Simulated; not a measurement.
Molecular dynamics, with input and output: CH11NSi3 (part 1 of 2)

System: CH11NSi3.
Method: UKS PBE0-D4/STO-3G.

It belongs to a series of runs on one base structure; here: dynamics from the start. Figures and captions count atoms from 1; the log counts them from 0 in places.

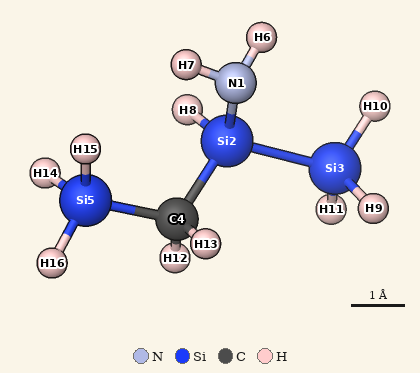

The structure as given in the input (ball-and-stick view, seen at a tilt; atoms are numbered from 1 in the order of the input).

Input file
```yaml
crystal:
  periodic: [false, false, false]
  atoms:
    - { symbol: "N", position_ang: [0.360971, 1.642689, -0.917254] }
    - { symbol: Si, position_ang: [0.532786, -0.069823, -0.445993] }
    - { symbol: Si, position_ang: [2.620654, -0.380457, 0.332601] }
    - { symbol: C, position_ang: [-0.780513, -0.42958, 0.839812] }
    - { symbol: Si, position_ang: [-2.540137, -0.252953, 0.235155] }
    - { symbol: H, position_ang: [1.05308, 1.865772, -1.671892] }
    - { symbol: H, position_ang: [-0.562587, 1.780611, -1.393489] }
    - { symbol: H, position_ang: [0.297173, -0.968821, -1.566439] }
    - { symbol: H, position_ang: [2.845166, 0.34451, 1.55969] }
    - { symbol: H, position_ang: [3.604121, 0.058233, -0.629202] }
    - { symbol: H, position_ang: [2.862831, -1.778995, 0.596129] }
    - { symbol: H, position_ang: [-0.64014, -1.449261, 1.212973] }
    - { symbol: H, position_ang: [-0.629803, 0.234929, 1.695955] }
    - { symbol: H, position_ang: [-2.796558, -1.197658, -0.826304] }
    - { symbol: H, position_ang: [-2.770523, 1.075413, -0.281635] }
    - { symbol: H, position_ang: [-3.47942, -0.497211, 1.304296] }
magnetization:
  spin_polarized: true
basis:
  gaussian: { orbitals: STO-3G }
hamiltonian:
  xc: pbe0
  dispersion: d4
md:
  timestep: 0.5
  n_steps: 40
  ensemble: nve
  temperature: 1500.0
  initial_velocities: maxwell_boltzmann
  seed: 693242
  masses: [{ species: H, mass: 10.0 }]
```

Hardware: 1 thread of Intel Xeon (Granite Rapids), 12 GiB of memory available, shared host.

Launched with:
```bash
dft run input.yaml --threads 1 --pin off --max-ram 2048MiB --backend cpu --events-out ev --progress --plain --runs-dir out
```

The program's output
```
Engine: dft, x86_64-unknown-linux-gnu
Functional definition: PBE0
  parameter a = 0.25
  parameter kappa = 0.804
  parameter beta = 0.06672455060314922
  exchange = (1 - a)*pbe_x(kappa = kappa, mu = beta*pi^2/3) + a*exact_x
  correlation = pbe_c(beta = beta)
652 factors; integrals over basis functions are off by at most 1.0e-5 eV
mean field evaluation 1: about -26018.9699 eV, gradient 1.9e1 eV
mean field evaluation 2: about -26019.7014 eV, gradient 1.6e1 eV
mean field evaluation 4: about -26021.2613 eV, gradient 2.2e-1 eV
mean field evaluation 8: about -26021.2149 eV, gradient 1.1e-2 eV
mean field -26021.21487856 eV, -956.2620089740 hartree, gradient 3.7e-5 eV, S^2 0.000000; 0 other end points of the search recorded, 0 dependent functions left out
the calculation of the forces begins
reference -26021.21489945 eV, -956.2620097417 hartree; 33, 33 occupied and 15, 15 virtual orbitals, 652 factors
md step     0: t =     0.00 fs  T =  1500.0 K  F+E_penalty+E_count = -26021.56785743 eV  E_kin = 2.714460 eV  conserved = -26018.85339745 eV  (23 SCF iters)
these checks for a lower state are left out or cut short: starts, cluster_reference, orbital_swaps, neighbouring_geometries, increment
652 factors; integrals over basis functions are off by at most 1.0e-5 eV
mean field evaluation 16: about -26021.2066 eV, gradient 8.0e-2 eV
mean field -26021.20669448 eV, -956.2617082147 hartree, gradient 7.7e-6 eV, S^2 0.000000; 0 other end points of the search recorded, 0 dependent functions left out
[... from here on the field's lines of each further geometry are left out, up to the last ...]
md step     1: t =     0.50 fs  T =  1495.4 K  F+E_penalty+E_count = -26021.55955443 eV  E_kin = 2.706163 eV  conserved = -26018.85339156 eV  (25 SCF iters)
md step     2: t =     1.00 fs  T =  1481.8 K  F+E_penalty+E_count = -26021.53480359 eV  E_kin = 2.681453 eV  conserved = -26018.85335064 eV  (26 SCF iters)
md step     3: t =     1.50 fs  T =  1459.4 K  F+E_penalty+E_count = -26021.49429995 eV  E_kin = 2.641023 eV  conserved = -26018.85327713 eV  (26 SCF iters)
md step     4: t =     2.00 fs  T =  1429.1 K  F+E_penalty+E_count = -26021.43925206 eV  E_kin = 2.586076 eV  conserved = -26018.85317564 eV  (26 SCF iters)
md step     5: t =     2.50 fs  T =  1391.6 K  F+E_penalty+E_count = -26021.37131646 eV  E_kin = 2.518266 eV  conserved = -26018.85305005 eV  (26 SCF iters)
md step     6: t =     3.00 fs  T =  1348.1 K  F+E_penalty+E_count = -26021.29252229 eV  E_kin = 2.439616 eV  conserved = -26018.85290670 eV  (27 SCF iters)
md step     7: t =     3.50 fs  T =  1299.9 K  F+E_penalty+E_count = -26021.20517815 eV  E_kin = 2.352426 eV  conserved = -26018.85275192 eV  (27 SCF iters)
md step     8: t =     4.00 fs  T =  1248.4 K  F+E_penalty+E_count = -26021.11177365 eV  E_kin = 2.259181 eV  conserved = -26018.85259221 eV  (27 SCF iters)
md step     9: t =     4.50 fs  T =  1195.0 K  F+E_penalty+E_count = -26021.01487618 eV  E_kin = 2.162442 eV  conserved = -26018.85243373 eV  (21 SCF iters)
md step    10: t =     5.00 fs  T =  1141.0 K  F+E_penalty+E_count = -26020.91702885 eV  E_kin = 2.064746 eV  conserved = -26018.85228310 eV  (21 SCF iters)
md step    11: t =     5.50 fs  T =  1087.8 K  F+E_penalty+E_count = -26020.82065000 eV  E_kin = 1.968504 eV  conserved = -26018.85214576 eV  (22 SCF iters)
md step    12: t =     6.00 fs  T =  1036.6 K  F+E_penalty+E_count = -26020.72794285 eV  E_kin = 1.875916 eV  conserved = -26018.85202700 eV  (21 SCF iters)
md step    13: t =     6.50 fs  T =   988.5 K  F+E_penalty+E_count = -26020.64081473 eV  E_kin = 1.788884 eV  conserved = -26018.85193089 eV  (21 SCF iters)
md step    14: t =     7.00 fs  T =   944.4 K  F+E_penalty+E_count = -26020.56081216 eV  E_kin = 1.708952 eV  conserved = -26018.85186049 eV  (21 SCF iters)
md step    15: t =     7.50 fs  T =   904.7 K  F+E_penalty+E_count = -26020.48907294 eV  E_kin = 1.637255 eV  conserved = -26018.85181746 eV  (21 SCF iters)
md step    16: t =     8.00 fs  T =   870.1 K  F+E_penalty+E_count = -26020.42629826 eV  E_kin = 1.574496 eV  conserved = -26018.85180245 eV  (21 SCF iters)
md step    17: t =     8.50 fs  T =   840.5 K  F+E_penalty+E_count = -26020.37274417 eV  E_kin = 1.520930 eV  conserved = -26018.85181435 eV  (21 SCF iters)
md step    18: t =     9.00 fs  T =   815.8 K  F+E_penalty+E_count = -26020.32823564 eV  E_kin = 1.476384 eV  conserved = -26018.85185169 eV  (21 SCF iters)
md step    19: t =     9.50 fs  T =   795.9 K  F+E_penalty+E_count = -26020.29219679 eV  E_kin = 1.440286 eV  conserved = -26018.85191053 eV  (24 SCF iters)
md step    20: t =    10.00 fs  T =   780.1 K  F+E_penalty+E_count = -26020.26370378 eV  E_kin = 1.411717 eV  conserved = -26018.85198712 eV  (21 SCF iters)
md step    21: t =    10.50 fs  T =   767.8 K  F+E_penalty+E_count = -26020.24155006 eV  E_kin = 1.389473 eV  conserved = -26018.85207697 eV  (21 SCF iters)
md step    22: t =    11.00 fs  T =   758.2 K  F+E_penalty+E_count = -26020.22432455 eV  E_kin = 1.372151 eV  conserved = -26018.85217401 eV  (21 SCF iters)
md step    23: t =    11.50 fs  T =   750.6 K  F+E_penalty+E_count = -26020.21050245 eV  E_kin = 1.358230 eV  conserved = -26018.85227210 eV  (21 SCF iters)
md step    24: t =    12.00 fs  T =   743.9 K  F+E_penalty+E_count = -26020.19854134 eV  E_kin = 1.346176 eV  conserved = -26018.85236530 eV  (21 SCF iters)
md step    25: t =    12.50 fs  T =   737.5 K  F+E_penalty+E_count = -26020.18697948 eV  E_kin = 1.334532 eV  conserved = -26018.85244736 eV  (21 SCF iters)
md step    26: t =    13.00 fs  T =   730.5 K  F+E_penalty+E_count = -26020.17453332 eV  E_kin = 1.322021 eV  conserved = -26018.85251222 eV  (21 SCF iters)
md step    27: t =    13.50 fs  T =   722.6 K  F+E_penalty+E_count = -26020.16018868 eV  E_kin = 1.307633 eV  conserved = -26018.85255548 eV  (21 SCF iters)
md step    28: t =    14.00 fs  T =   713.2 K  F+E_penalty+E_count = -26020.14327561 eV  E_kin = 1.290702 eV  conserved = -26018.85257337 eV  (21 SCF iters)
md step    29: t =    14.50 fs  T =   702.3 K  F+E_penalty+E_count = -26020.12352404 eV  E_kin = 1.270960 eV  conserved = -26018.85256408 eV  (21 SCF iters)
md step    30: t =    15.00 fs  T =   690.0 K  F+E_penalty+E_count = -26020.10108956 eV  E_kin = 1.248561 eV  conserved = -26018.85252814 eV  (21 SCF iters)
md step    31: t =    15.50 fs  T =   676.4 K  F+E_penalty+E_count = -26020.07654321 eV  E_kin = 1.224075 eV  conserved = -26018.85246847 eV  (21 SCF iters)
md step    32: t =    16.00 fs  T =   662.2 K  F+E_penalty+E_count = -26020.05082252 eV  E_kin = 1.198432 eV  conserved = -26018.85239099 eV  (21 SCF iters)
md step    33: t =    16.50 fs  T =   648.1 K  F+E_penalty+E_count = -26020.02514183 eV  E_kin = 1.172838 eV  conserved = -26018.85230347 eV  (21 SCF iters)
md step    34: t =    17.00 fs  T =   634.7 K  F+E_penalty+E_count = -26020.00087093 eV  E_kin = 1.148656 eV  conserved = -26018.85221494 eV  (21 SCF iters)
md step    35: t =    17.50 fs  T =   622.9 K  F+E_penalty+E_count = -26019.97939347 eV  E_kin = 1.127258 eV  conserved = -26018.85213501 eV  (21 SCF iters)
md step    36: t =    18.00 fs  T =   613.3 K  F+E_penalty+E_count = -26019.96196050 eV  E_kin = 1.109889 eV  conserved = -26018.85207104 eV  (21 SCF iters)
md step    37: t =    18.50 fs  T =   606.5 K  F+E_penalty+E_count = -26019.94956542 eV  E_kin = 1.097535 eV  conserved = -26018.85203063 eV  (21 SCF iters)
md step    38: t =    19.00 fs  T =   602.8 K  F+E_penalty+E_count = -26019.94284395 eV  E_kin = 1.090828 eV  conserved = -26018.85201554 eV  (21 SCF iters)
md step    39: t =    19.50 fs  T =   602.3 K  F+E_penalty+E_count = -26019.94203034 eV  E_kin = 1.090004 eV  conserved = -26018.85202622 eV  (21 SCF iters)
the calculation of the forces begins
reference -26019.59811650 eV, -956.2025940643 hartree; 33, 33 occupied and 15, 15 virtual orbitals, 652 factors
652 factors; integrals over basis functions are off by at most 2.0e-5 eV
mean field evaluation 288: about -26019.5981 eV, gradient 6.5e-4 eV
mean field -26019.59809597 eV, -956.2025933097 hartree, gradient 1.0e-5 eV, S^2 0.000000; 1 other end points of the search recorded, 0 dependent functions left out
the calculation of the forces begins
reference -26019.59811650 eV, -956.2025940643 hartree; 33, 33 occupied and 15, 15 virtual orbitals, 652 factors
md step    40: t =    20.00 fs  T =   605.0 K  F+E_penalty+E_count = -26019.94695587 eV  E_kin = 1.094896 eV  conserved = -26018.85205938 eV  (25 SCF iters)
```

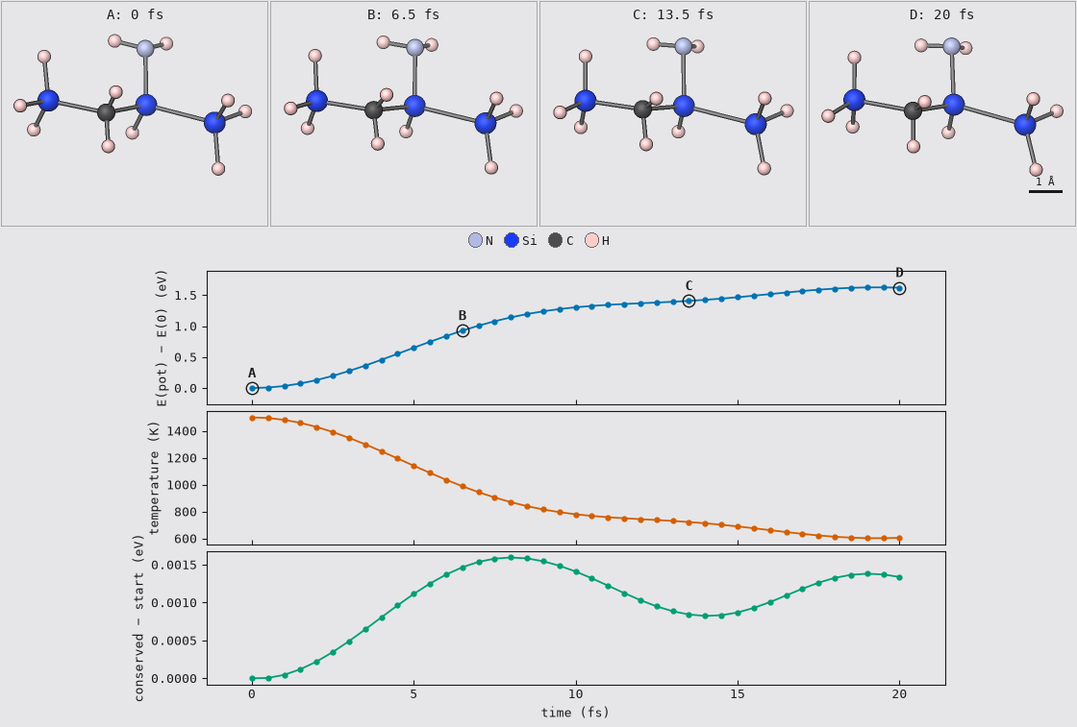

Frames of the molecular dynamics (ball-and-stick, seen at a tilt) above the curves, on which the letters mark them. The trajectory kept here has 41 frames over 20 fs. The temperature starts at 1500 K, ranges from 602 to 1500 K and averages 684 K over the second half. The potential energy ends 1.621 eV above its first value. The conserved quantity stays within 0.0016 eV. After an unweighted best fit of the last frame on the first, the root-mean-square displacement is 0.22 Å, and H14 has moved furthest (0.37 Å).

```
Total energy: -26019.94697640 eV, -956.2154144293 hartree
Atom 0 at     0.301119     1.723699    -0.958003 Å, force     1.049124    -1.633352     2.323884 eV/Å
Atom 1 at     0.478328    -0.041456    -0.293573 Å, force     2.185967     1.204636    -3.515957 eV/Å
Atom 2 at     2.673371    -0.453270     0.278338 Å, force    -0.273379     0.029176     0.718478 eV/Å
Atom 3 at    -0.855451    -0.319156     0.934319 Å, force    -0.436193    -1.812434    -0.511275 eV/Å
Atom 4 at    -2.627598    -0.157428     0.240999 Å, force     2.219327    -1.827668     0.241136 eV/Å
Atom 5 at     0.806870     1.692865    -1.842041 Å, force     2.064704     0.055152    -1.408696 eV/Å
Atom 6 at    -0.598846     1.663276    -1.420100 Å, force    -2.779061     0.045180    -0.251714 eV/Å
Atom 7 at     0.485976    -0.931086    -1.550551 Å, force    -1.094859     0.795244     1.530315 eV/Å
Atom 8 at     2.764583     0.379990     1.424491 Å, force     0.617523     0.373090     0.639752 eV/Å
Atom 9 at     3.680005     0.030169    -0.668671 Å, force    -0.539097    -0.260043     0.133976 eV/Å
Atom 10 at     3.093377    -1.792971     0.774571 Å, force    -0.605321     0.789048    -0.660264 eV/Å
Atom 11 at    -0.742562    -1.409031     0.938986 Å, force    -0.333163    -0.387262     0.909200 eV/Å
Atom 12 at    -0.599547     0.007942     1.951131 Å, force    -0.402896     0.354511    -0.371986 eV/Å
Atom 13 at    -2.509356    -1.003094    -0.990596 Å, force    -0.652047     0.375910     1.246194 eV/Å
Atom 14 at    -2.699864     1.136070    -0.305986 Å, force    -0.973471     1.168119     0.135835 eV/Å
Atom 15 at    -3.472931    -0.696163     1.340328 Å, force    -0.047156     0.730693    -1.158878 eV/Å
Dipole moment:    -0.386597    -0.367405    -0.115747 e Å
```

Trajectory as extended XYZ (Å, eV, eV/Å), 13 of the 41 frames kept, from step=0 to step=40
```
16
Properties=species:S:1:pos:R:3:forces:R:3 step=0 time_fs=0.0 energy=-26021.56786 temperature=1500.0
N     0.3610    1.6427   -0.9173   -0.0019   0.0047   0.0019
Si    0.5328   -0.0698   -0.4460   -0.0017  -0.0004  -0.0047
Si    2.6207   -0.3805    0.3326    0.0037  -0.0006   0.0011
C    -0.7805   -0.4296    0.8398    0.0055  -0.0018   0.0023
Si   -2.5401   -0.2530    0.2352   -0.0119   0.0032  -0.0097
H     1.0531    1.8658   -1.6719    0.0014  -0.0035  -0.0004
H    -0.5626    1.7806   -1.3935    0.0006  -0.0011   0.0004
H     0.2972   -0.9688   -1.5664    0.0018   0.0004   0.0005
H     2.8452    0.3445    1.5597   -0.0008  -0.0002  -0.0009
H     3.6041    0.0582   -0.6292   -0.0026  -0.0001  -0.0002
H     2.8628   -1.7790    0.5961   -0.0017   0.0007  -0.0005
H    -0.6401   -1.4493    1.2130   -0.0004   0.0017   0.0017
H    -0.6298    0.2349    1.6960   -0.0013   0.0000   0.0004
H    -2.7966   -1.1977   -0.8263    0.0024   0.0085   0.0086
H    -2.7705    1.0754   -0.2816    0.0022  -0.0119   0.0054
H    -3.4794   -0.4972    1.3043    0.0045   0.0003  -0.0061
16
Properties=species:S:1:pos:R:3:forces:R:3 step=3 time_fs=1.5 energy=-26021.49430 temperature=1459.4
N     0.3635    1.6504   -0.8969   -0.6445   0.3377  -1.1178
Si    0.5222   -0.0795   -0.4381    0.3813   0.7262   0.5687
Si    2.6286   -0.3911    0.3255   -0.2837   0.4252   0.1759
C    -0.8022   -0.4143    0.8473    0.4945  -0.0054  -0.3157
Si   -2.5490   -0.2545    0.2364    0.0935   0.8411  -0.0229
H     1.0261    1.8565   -1.6999    0.0370  -0.1989   0.4542
H    -0.5686    1.7752   -1.4154    0.6227  -0.2098   0.6899
H     0.3213   -0.9511   -1.5476   -0.2493  -0.4915  -0.5832
H     2.8367    0.3496    1.5526    0.0224  -0.0796  -0.1173
H     3.6118    0.0578   -0.6316   -0.0194  -0.0276  -0.0277
H     2.8795   -1.7738    0.6104    0.0472  -0.2592   0.0083
H    -0.6437   -1.4294    1.1846   -0.0496  -0.5913   0.2461
H    -0.6214    0.2122    1.7208   -0.1041   0.2254   0.0268
H    -2.7711   -1.1747   -0.8342   -0.1044  -0.2993  -0.2340
H    -2.7599    1.0900   -0.2907   -0.0552  -0.3773   0.2029
H    -3.4721   -0.5126    1.3077   -0.1882  -0.0155   0.0459
```

Timing: the PBE0-D4/STO-3G dynamics run behind this (16 atoms in its input) took 3.2 min on one thread of Intel Xeon 6975P-C (Granite Rapids). The machine was shared, and the program was a development build.
